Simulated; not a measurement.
**C2H6N (doublet): density, localisation and related maps**

Input

```
crystal:
  periodic: [false, false, false]
  atoms:
    - { symbol: C, position_ang: [-0.5259, 0.6053, -0.557] }
    - { symbol: C, position_ang: [0.3984, -0.3419, 0.0479] }
    - { symbol: "N", position_ang: [0.0088, -0.6126, 1.4174] }
    - { symbol: H, position_ang: [-1.5232, 0.2685, -0.5625] }
    - { symbol: H, position_ang: [-0.2981, 0.8477, -1.6265] }
    - { symbol: H, position_ang: [-0.574, 1.6171, -0.0261] }
    - { symbol: H, position_ang: [1.4418, 0.0769, -0.0136] }
    - { symbol: H, position_ang: [0.4379, -1.2416, -0.5543] }
    - { symbol: H, position_ang: [-0.02451, 0.30386, 1.95522] }
magnetization:
  spin_polarized: true
  initial_magnetization: 1
basis:
  gaussian: { orbitals: def2-SVP }
hamiltonian:
  xc: r2scanh
relax:
  f_tol: 0.015
  max_steps: 40
output:
  orbitals: {}
```

Command:

```sh
dft run input.yaml --threads 2 --pin off --max-ram 3072MiB --backend cpu --events-out ev --progress --plain --runs-dir out
```

The fields are those of the run's last geometry, not of the input's.

Level of theory: UKS r2SCANh/def2-SVP.

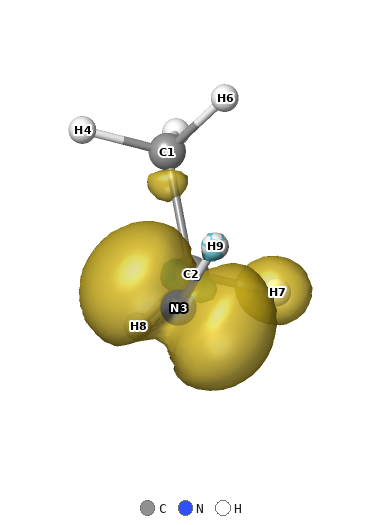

Figure 1. Isosurfaces of the spin density (α minus β) at +0.05 (yellow) and −0.05 e/Å³ (cyan), seen at an oblique angle.

Describe the spin distribution.

The unpaired spin (1 electron) lies mostly on N3 (about 0.8), in electrons by Hirshfeld's partition.

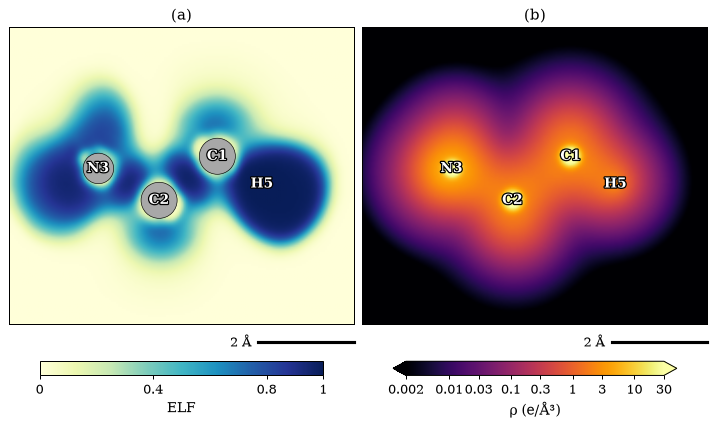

Figure 2. (a) ELF; (b) electron density on the plane of atoms C2, C1 and H5. Grey discs cover the atomic cores in the ELF map.

Describe what can be read from this map.

The plane passes through C, N and H nuclei.
C–N (1.43 Å): ρ is about 2 e/Å³ halfway; the ELF peaks at about 0.95 between the atoms (localised, covalent bonding).
C–C (1.53 Å): the density is about 1.6 e/Å³ at the midpoint; the ELF peaks at about 0.95 between the atoms (localised, covalent bonding).
C–H (1.10 Å): ρ at the midpoint is about 1.9 e/Å³; the ELF climbs to about 1 towards the hydrogen, as it does in any bond to H (a covalent bond by its length).
The ELF also peaks beside N3, away from the bonds: non-bonding electrons, paired or unpaired.

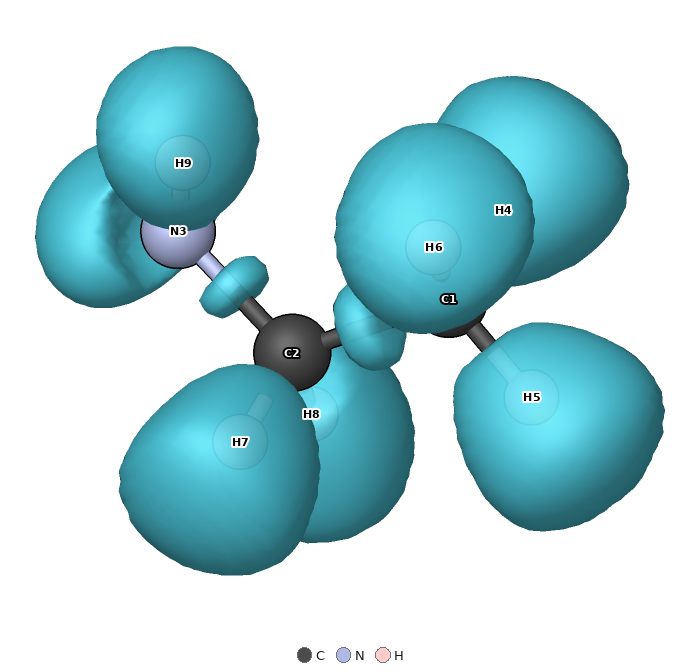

Figure 3. Isosurface of the ELF at 0.85 (cyan), seen at a tilt. Only the valence region is drawn (cores and ρ < 0.01 e/Å³ removed).

Identify the bonds, lone pairs and shells in this picture.

The surface consists of one region between bonded C–C atoms (shared pairs), one region between bonded C–N atoms (shared pairs), six regions around hydrogen nuclei and one lobe on N, pointing away from the bonds (non-bonding electrons).

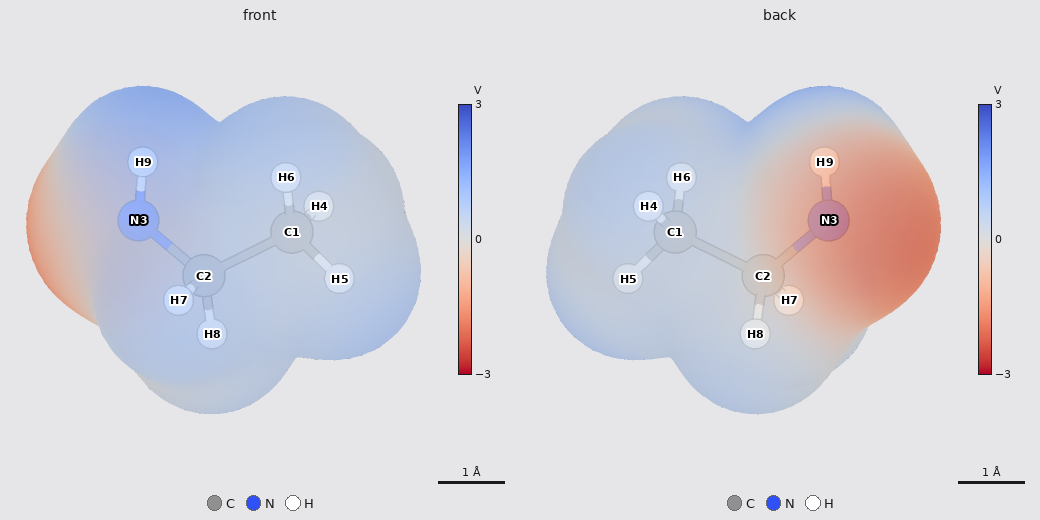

Figure 4. The electrostatic potential painted on the density surface at 0.002 e/bohr³, seen from the front and from behind; red is negative and blue positive.

Which sites attract a positive test charge, and which a negative one?

A positive charge is drawn to the negative regions and a negative charge to the positive ones. The most negative region (about −2.0 V) lies over N3, the most positive (about +1.3 V) over H9. N3 is a likely acceptor of a hydrogen bond.

Cost: the r2SCANh/def2-SVP relaxation behind this (9 atoms in its input) needed 13 s of wall time on 2 threads of Intel Xeon Platinum 8488C (Sapphire Rapids), with a peak memory of 0.22 GiB. The host was shared, and the program was a development build.
